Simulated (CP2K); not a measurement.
**BGePH5 (SMILES B[PH][GeH2]): IPEA1-xTB**

What is the energy change on altering one bond length of BGePH5 at IPEA1-xTB? 

The results are computed with CP2K 2026.2.

1 further run of the same task is left out (set aside as unsound or not needed).

## Step 1: Starting point

BGePH5: 8 atoms, total charge 0, spin state doublet. SMILES: `B[PH][GeH2]`. The shape comes from GFN2-xTB, which is rough for such elements, and wasn't checked as a minimum. This is one conformer, not always the lowest.

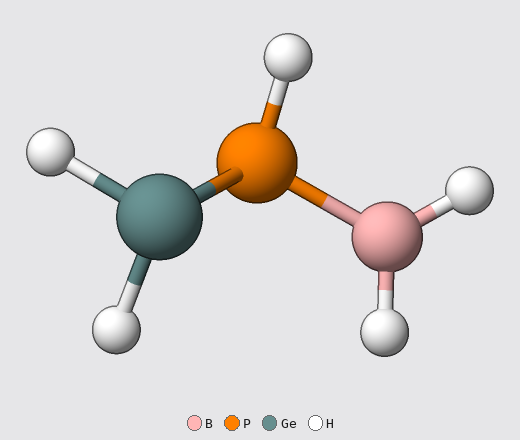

The structure, seen from a chosen angle (boron pink, phosphorus orange, germanium teal, hydrogen white).

## Step 2: The energy at IPEA1-xTB

molecule.inp

```
&GLOBAL
  PROJECT_NAME molecule
  RUN_TYPE ENERGY
  PRINT_LEVEL MEDIUM
&END GLOBAL

&FORCE_EVAL
  METHOD Quickstep
  &DFT
    MULTIPLICITY 2
    SPIN_POLARIZED T
    &QS
      METHOD XTB
      EPS_DEFAULT 1.0E-10
      &XTB
        GFN_TYPE TBLITE
        &TBLITE
          METHOD IPEA1
        &END TBLITE
        CHECK_ATOMIC_CHARGES F
      &END XTB
    &END QS
    &POISSON
      PERIODIC NONE
      POISSON_SOLVER ANALYTIC
    &END POISSON
    &SCF
      SCF_GUESS ATOMIC
      EPS_SCF 1.0E-07
      MAX_SCF 150
      ADDED_MOS 4
      &DIAGONALIZATION
        ALGORITHM STANDARD
      &END DIAGONALIZATION
      &MIXING
        METHOD DIRECT_P_MIXING
        ALPHA 0.4
      &END MIXING
      &SMEAR ON
        METHOD FERMI_DIRAC
        ELECTRONIC_TEMPERATURE [K] 300
      &END SMEAR
    &END SCF
    &PRINT
      &MOMENTS
        PERIODIC F
        REFERENCE COM
        MAX_MOMENT 1
      &END MOMENTS
      &MO ON
        ENERGIES T
        OCCUPATION_NUMBERS T
        NDIGITS 6
        &EACH
          QS_SCF 0
        &END EACH
        ADD_LAST NUMERIC
      &END MO
      &HIRSHFELD OFF
      &END HIRSHFELD
    &END PRINT
  &END DFT
  &SUBSYS
    &CELL
      ABC 14.1 14.4 12.5
      PERIODIC NONE
    &END CELL
    &COORD
      UNIT bohr
      B     -2.3830769     1.6502033    -1.3453527
      P     -0.1239282     0.9920306     1.2095192
      Ge     2.5461981    -2.2447301     0.0895163
      H     -3.6031597    -0.0272687    -2.1100304
      H     -2.7122483     3.7077749    -2.0730107
      H      1.4667109     3.0766631     1.1748238
      H      4.0750243    -2.6054221     2.6020962
      H      0.7344799    -4.5492511     0.4524382
    &END COORD
    &TOPOLOGY
      &CENTER_COORDINATES
      &END CENTER_COORDINATES
    &END TOPOLOGY
  &END SUBSYS
&END FORCE_EVAL
```

The run is started by

```sh
$ OMP_NUM_THREADS=1 cp2k.psmp molecule.inp > molecule.out
```

Log:

```text
CP2K| version string:                                       CP2K version 2026.2
[...]
 GLOBAL| Method name                                                        CP2K
[...]
 GLOBAL| Run type                                                         ENERGY
[...]
                             - Atoms:                                          8
[...]
                             - Spherical basis functions:                     33
[...]
 Number of electrons:                                                          9
[...]
  *** SCF run converged in    21 steps ***
[...]
  Fermi energy:                                                -0.43561258923385
[...]
 TB_DIPOLE| Moment [Debye]         -0.66786725       1.55681427       0.77356841
 TB_DIPOLE| Derivative [a.u.]       0.00000000       0.00000000       0.00000000
[...]
 ENERGY| Total FORCE_EVAL ( QS ) energy [hartree]             -9.117300612512272
[...]
```

It took 0.32 s on 1 thread of Arm Neoverse V1, shared host.

## Step 3: The distorted shape at the same level

calc.inp

```
&GLOBAL
    PROJECT_NAME calc
    RUN_TYPE ENERGY
    PRINT_LEVEL MEDIUM
&END

&FORCE_EVAL
    METHOD QS
    &DFT
        MULTIPLICITY 2
        SPIN_POLARIZED T
        &QS
            METHOD XTB
            EPS_DEFAULT 1.0E-10
            &XTB
                GFN_TYPE TBLITE
                &TBLITE
                    METHOD IPEA1
                &END
                CHECK_ATOMIC_CHARGES F
            &END
        &END
        &POISSON
            PERIODIC NONE
            POISSON_SOLVER ANALYTIC
        &END
        &SCF
            SCF_GUESS ATOMIC
            EPS_SCF 1.0E-07
            MAX_SCF 150
            ADDED_MOS 4
            &DIAGONALIZATION
                ALGORITHM STANDARD
            &END
            &MIXING
                METHOD DIRECT_P_MIXING
                ALPHA 0.4
            &END
            &SMEAR ON
                METHOD FERMI_DIRAC
                ELECTRONIC_TEMPERATURE [K] 300
            &END
        &END
        &PRINT
            &MOMENTS
                PERIODIC F
                REFERENCE COM
                MAX_MOMENT 1
            &END
            &MO ON
                ENERGIES T
                OCCUPATION_NUMBERS T
                NDIGITS 6
                &EACH
                    QS_SCF 0
                &END
                ADD_LAST NUMERIC
            &END
            &HIRSHFELD OFF
            &END
        &END
    &END
    &SUBSYS
        &CELL
            ABC 14.1 14.8 12.5
            PERIODIC NONE
        &END
        &COORD
            UNIT bohr
            B     -1.7489207     2.4568556    -1.4723858
            P      0.5102279     1.7986829     1.0824861
            Ge     3.1803543    -1.4380778    -0.0375167
            H     -2.9690035     0.7793835    -2.2370635
            H     -2.0780921     4.5144272    -2.2000437
            H      2.1008671     3.8833154     1.0477908
            H      4.7091805    -1.7987698     2.4750631
            H      0.7344799    -4.5492511     0.4524382
        &END
        &TOPOLOGY
            &CENTER_COORDINATES
            &END
        &END
    &END
&END
```

The run is started by

```sh
$ OMP_NUM_THREADS=1 cp2k.psmp calc.inp > calc.out
```

Log:

```text
CP2K| version string:                                       CP2K version 2026.2
[...]
 GLOBAL| Method name                                                        CP2K
[...]
 GLOBAL| Run type                                                         ENERGY
[...]
                             - Atoms:                                          8
[...]
                             - Spherical basis functions:                     33
[...]
 Number of electrons:                                                          9
[...]
  *** SCF run converged in    24 steps ***
[...]
  Fermi energy:                                                -0.43386665218546
[...]
 TB_DIPOLE| Moment [Debye]         -0.34029306       1.58493977       0.68073168
 TB_DIPOLE| Derivative [a.u.]       0.00000000       0.00000000       0.00000000
[...]
 ENERGY| Total FORCE_EVAL ( QS ) energy [hartree]             -9.052610057082067
[...]
```

It took 0.32 s on 1 thread of Arm Neoverse V1, shared host.

## Step 4: Outcome

Level: IPEA1-xTB.

| quantity | value |
| --- | --- |
| first shape: total energy | -9.11730 Eh |
| first shape: dipole moment (from atomic charges alone) | 1.86 D |
| first shape: HOMO energy (highest over α and β) | -12.00 eV |
| first shape: LUMO energy (lowest over α and β) | -11.70 eV |
| distorted shape: total energy | -9.05261 Eh |
| distorted shape: dipole moment (from atomic charges alone) | 1.76 D |
| distorted shape: HOMO energy (highest over α and β) | -11.95 eV |
| distorted shape: LUMO energy (lowest over α and β) | -11.66 eV |
| energy change with the Ge3–H8 bond stretched from 1.563 to 2.110 Å | 1.760 eV |

In words: With the Ge3–H8 bond stretched from 1.563 to 2.110 Å the energy rises by 1.76 eV (170 kJ/mol). The first shape isn't relaxed at this level, so the change isn't measured from a minimum. The dipole (first shape) comes from point charges on the atoms alone, without atomic dipoles, so it is partial. The dipole (distorted shape) comes from point charges on the atoms alone, without atomic dipoles, so it is partial.
